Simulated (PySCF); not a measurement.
```xyz
20

C    -2.2628    0.1692   -1.2924
C    -1.5972    0.2118   -0.1492
C    -1.5375    1.4268    0.7201
C    -0.8064   -0.9747    0.3370
C     0.6373   -0.9258   -0.2089
C     1.2814   -2.2051    0.0342
N     1.7913   -3.2060    0.2444
O     1.3468    0.1109    0.4027
Si    2.7860    0.7527    0.0019
H    -2.2909   -0.7176   -1.9037
H    -2.8134    1.0176   -1.6601
H    -2.0011    1.2186    1.6845
H    -0.4988    1.6977    0.9025
H    -2.0518    2.2654    0.2588
H    -0.7521   -0.9793    1.4270
H    -1.2665   -1.9056   -0.0006
H     0.6068   -0.7715   -1.3002
H     3.8652   -0.2261    0.1234
H     2.7448    1.2405   -1.3806
H     2.8139    1.8113    0.9969
```

Geometry: GFN2-xTB.

Method: PBE0/pcSseg-1, SCF density, gas phase, non-relativistic (PySCF 2.14.0).

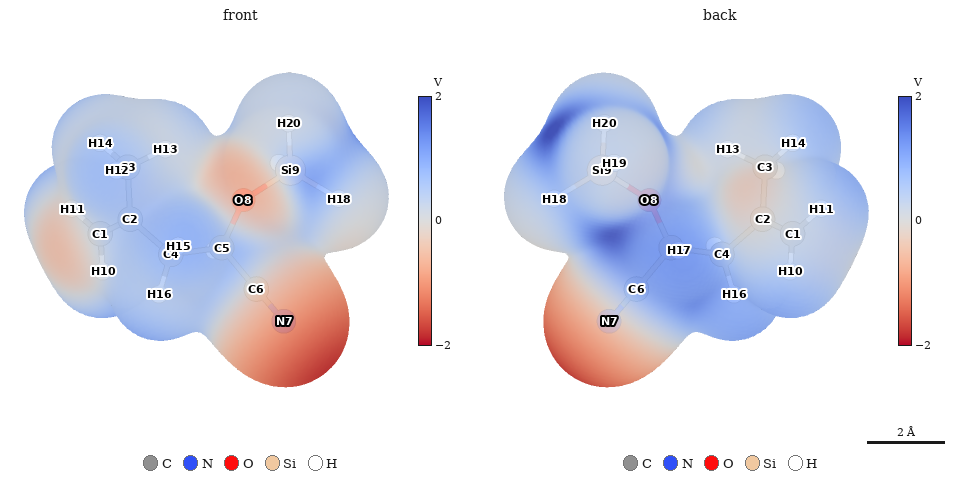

C6H11NOSi (SMILES C=C(C)C[C@H](C#N)O[SiH3]). The molecular electrostatic potential painted on the density surface at 0.002 e/bohr³, seen from the front and from behind; red is negative and blue positive.

Describe the electrostatic potential map.

Answer. The most negative region (about −1.7 V) lies over N7, the most positive (about +1.9 V) over Si9. N7 is a likely acceptor of a hydrogen bond.

How polar is the molecule by this calculation?

Answer. Its dipole moment is 3.19 D.

Run time: the PBE0/pcSseg-1 NMR shielding run behind this (20 atoms in its input) needed 70 s of wall time on one thread of Arm Neoverse V1, with a peak memory of 0.97 GiB. The host was shared, so the time is rough.
